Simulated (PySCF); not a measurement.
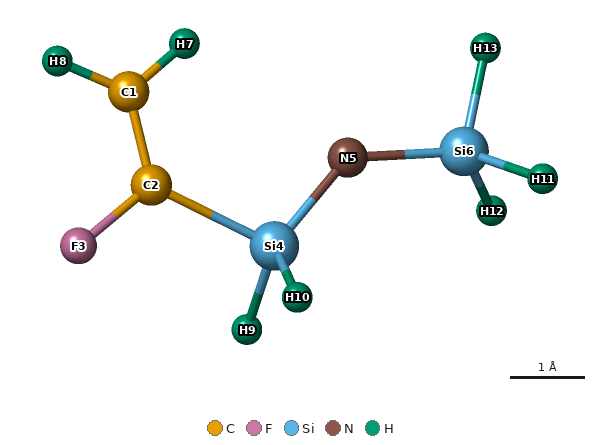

**Figure 1.** The input geometry of the first run (ball-and-stick view, seen at a tilt; atoms are numbered from 1 in the order of the input). Bond lengths as drawn: C–C 1.32 Å, C–F 1.38 Å, C–H 1.07 to 1.08 Å, C–Si 1.91 Å, H–Si 1.49 to 1.50 Å and N–Si 1.66 to 1.67 Å.

**What a change does: NMR shielding calculation on C$_{2}$H$_{7}$FNSi$_{2}$**

System: C$_{2}$H$_{7}$FNSi$_{2}$, charge −1, SMILES C=C(F)[SiH2][N-][SiH3].
Method of the first run: GIAO PBE0/pcSseg-1 NMR shielding, non-relativistic, gas phase (PySCF 2.14.0).

The geometry comes from this level: GFN2-xTB. Text and figures count atoms from 1; the logs count them from 0 in places.

## Input, the first run
```
{"job": {"kind": "nmr", "xc": "PBE0", "basis": "pcSseg-1"}, "charge": -1, "multiplicity": 1}
C     -2.425304     0.128963     0.795878
C     -1.717076    -0.947753     0.522305
F     -2.387858    -2.154488     0.535007
Si     0.143352    -1.028416     0.111717
N      0.697184     0.537436     0.168379
Si     2.172531     1.288516    -0.068969
H     -1.920113     1.075719     0.789315
H     -3.483434     0.115481     1.027172
H      0.172544    -1.790125    -1.174852
H      0.654079    -2.042081     1.084162
H      3.296354     0.907951     0.841327
H      2.804154     1.159734    -1.418902
H      1.989199     2.749548     0.133956
```

The first line tells a small driver script what to run in PySCF; the rest is the geometry in Å.

Launched with:
```bash
OMP_NUM_THREADS=1 python <driver script> task.json out
```

Hardware: 1 CPU thread, shared host.

## Output (the first run)
```
coarse grid: 11912 points
cycle   1  E = -813.3064948332  dE =  3.887e-01  |g| = 8.122e-01  |ddm| = 3.300e+00
cycle   2  E = -812.8479746075  dE =  4.585e-01  |g| = 1.538e+00  |ddm| = 3.601e+00
cycle   3  E = -813.4481376795  dE = -6.002e-01  |g| = 2.092e-01  |ddm| = 2.929e+00
cycle   4  E = -813.4567825293  dE = -8.645e-03  |g| = 8.164e-02  |ddm| = 2.505e-01
cycle   5  E = -813.4576621011  dE = -8.796e-04  |g| = 2.215e-02  |ddm| = 5.535e-02
cycle   6  E = -813.4577562449  dE = -9.414e-05  |g| = 5.470e-03  |ddm| = 2.115e-02
cycle   7  E = -813.4577637060  dE = -7.461e-06  |g| = 5.480e-04  |ddm| = 5.862e-03
final grid: 106472 points
cycle   8  E = -813.4979554112  dE = -2.026e-05  |g| = 7.020e-03  |ddm| = 1.978e-02
cycle   9  E = -813.4979390506  dE =  1.636e-05  |g| = 1.138e-02  |ddm| = 1.689e-02
cycle  10  E = -813.4979659430  dE = -2.689e-05  |g| = 1.426e-03  |ddm| = 1.170e-02
cycle  11  E = -813.4979664103  dE = -4.673e-07  |g| = 3.713e-04  |ddm| = 1.832e-03
cycle  12  E = -813.4979664353  dE = -2.500e-08  |g| = 1.349e-04  |ddm| = 3.843e-04
cycle  13  E = -813.4979664382  dE = -2.978e-09  |g| = 2.021e-05  |ddm| = 1.059e-04
cycle  14  E = -813.4979664383  dE = -8.913e-11  |g| = 4.865e-06  |ddm| = 2.726e-05
converged SCF energy = -813.4979664383

GIAO shielding tensors (ppm)
atom      isotropic    diamagn.    paramagn.     s11        s22        s33       span
  0 C       82.235     256.129    -173.894    -31.538    113.195    165.047    196.586
  1 C       -9.864     260.904    -270.769   -127.601     39.375     58.632    186.233
  2 F      279.022     476.394    -197.372    147.418    279.461    410.187    262.769
  3 Si     427.029     879.710    -452.681    358.865    376.895    545.326    186.461
  4 N      253.097     325.836     -72.739    157.485    297.083    304.722    147.238
  5 Si     436.807     878.581    -441.775    378.211    383.755    548.454    170.242
  6 H       26.470      33.262      -6.793     23.855     25.364     30.190      6.335
  7 H       26.677      28.919      -2.241     23.156     26.323     30.554      7.398
  8 H       26.368      29.646      -3.278     23.042     24.608     31.455      8.413
  9 H       26.378      29.285      -2.907     23.045     24.624     31.465      8.419
 10 H       26.320      28.716      -2.396     23.063     23.840     32.056      8.993
 11 H       26.314      28.996      -2.681     23.062     23.836     32.045      8.983
 12 H       26.578      29.545      -2.967     23.016     24.486     32.233      9.216
```

The input of the second run differs as follows (lines with − go, lines with + come):
```diff
-"xc": "PBE0"
-"basis": "pcSseg-1"
+"xc": "B3LYP"
+"basis": "pcSseg-0"
+"pop": false
+"scf": {"guess": "sap"}
```

How does the second run compare with the first run?

The total energies belong to different models, so their difference says nothing on which is more stable or more accurate. The HOMO goes from −1.62 to −1.01 eV. The LUMO goes from 4.21 to 4.30 eV. Of all shieldings, the largest change is that of Si6, by +18.1 ppm. The functional changes from PBE0 to B3LYP. The number of SCF iterations is the same. The basis functions go from 151 to 76.

## Output (the second run)
```
final grid: 106472 points
cycle   1  E = -804.3754788912  dE =  6.341e+00  |g| = 4.351e+00  |ddm| = 3.396e+01
cycle   2  E = -772.5894232343  dE =  3.179e+01  |g| = 9.724e+00  |ddm| = 3.842e+01
cycle   3  E = -810.2607464093  dE = -3.767e+01  |g| = 3.186e+00  |ddm| = 1.837e+01
cycle   4  E = -811.8492953060  dE = -1.589e+00  |g| = 2.300e+00  |ddm| = 4.478e+00
cycle   5  E = -812.4901615175  dE = -6.409e-01  |g| = 1.215e+00  |ddm| = 2.672e+00
cycle   6  E = -812.8175817263  dE = -3.274e-01  |g| = 3.555e-01  |ddm| = 1.245e+00
cycle   7  E = -812.8525907181  dE = -3.501e-02  |g| = 1.211e-01  |ddm| = 7.897e-01
cycle   8  E = -812.8546567874  dE = -2.066e-03  |g| = 8.717e-02  |ddm| = 2.470e-01
cycle   9  E = -812.8567270363  dE = -2.070e-03  |g| = 1.524e-02  |ddm| = 1.040e-01
cycle  10  E = -812.8567835073  dE = -5.647e-05  |g| = 1.792e-03  |ddm| = 2.366e-02
cycle  11  E = -812.8567842288  dE = -7.215e-07  |g| = 7.748e-04  |ddm| = 3.845e-03
cycle  12  E = -812.8567843707  dE = -1.419e-07  |g| = 1.190e-04  |ddm| = 1.359e-03
cycle  13  E = -812.8567843742  dE = -3.577e-09  |g| = 4.070e-05  |ddm| = 2.295e-04
cycle  14  E = -812.8567843747  dE = -4.559e-10  |g| = 7.668e-06  |ddm| = 6.832e-05
converged SCF energy = -812.8567843747

GIAO shielding tensors (ppm)
atom      isotropic    diamagn.    paramagn.     s11        s22        s33       span
  0 C       79.340     257.787    -178.447    -35.889    107.459    166.451    202.340
  1 C       -8.454     269.871    -278.326   -121.785     36.105     60.316    182.101
  2 F      273.843     469.287    -195.444    127.312    242.687    451.530    324.218
  3 Si     432.555     878.154    -445.600    350.680    379.741    567.243    216.563
  4 N      244.124     333.295     -89.170     81.411    320.083    330.878    249.467
  5 Si     454.937     878.183    -423.246    387.117    392.718    584.975    197.859
  6 H       28.068      32.758      -4.690     25.165     27.239     31.800      6.635
  7 H       28.418      29.620      -1.202     24.804     28.012     32.438      7.634
  8 H       27.413      28.696      -1.283     23.382     24.726     34.130     10.748
  9 H       27.421      28.631      -1.210     23.381     24.740     34.141     10.760
 10 H       27.742      28.692      -0.951     23.475     24.970     34.780     11.305
 11 H       27.737      28.808      -1.070     23.476     24.968     34.769     11.293
 12 H       27.830      29.664      -1.834     23.269     25.653     34.566     11.297
```

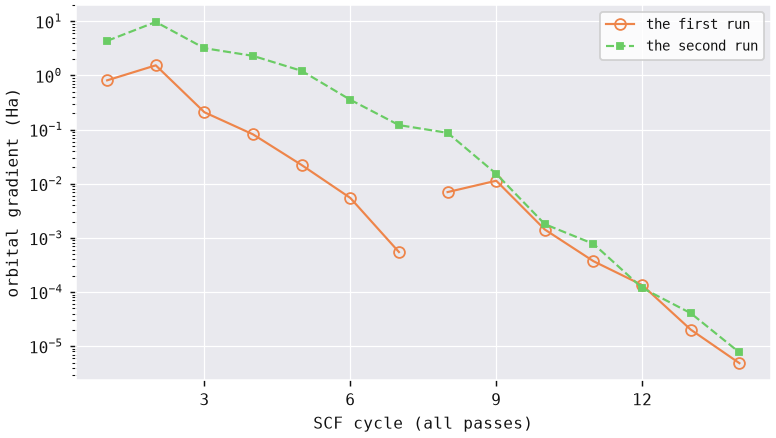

**Figure 2.** Convergence of the two runs: orbital gradient against the SCF cycle. A break in a curve parts two SCF passes (coarse and final grid). The first run takes 14 cycles in all, and the second run takes 14.

## The two runs side by side

| quantity | the first run | the second run |
| --- | --- | --- |
| outcome | converged | converged |
| total energy (hartree) | −813.497966 | −812.856784 |
| HOMO (eV) | −1.62 | −1.01 |
| LUMO (eV) | 4.21 | 4.30 |
| shielding of C1 (ppm) | 82.2 | 79.3 |
| shielding of F3 (ppm) | 279.0 | 273.8 |
| shielding of Si4 (ppm) | 427.0 | 432.6 |
| shielding of N5 (ppm) | 253.1 | 244.1 |
| shielding of Si6 (ppm) | 436.8 | 454.9 |
| shielding of H7 (ppm) | 26.5 | 28.1 |
| shielding of H8 (ppm) | 26.7 | 28.4 |
| SCF iterations | 14 | 14 |
| basis functions | 151 | 76 |
| wall time (shared host) | 15 s | 5.8 s |

Hardware for the timed runs behind this: one thread of Arm Neoverse V1. The machines were shared with other jobs.
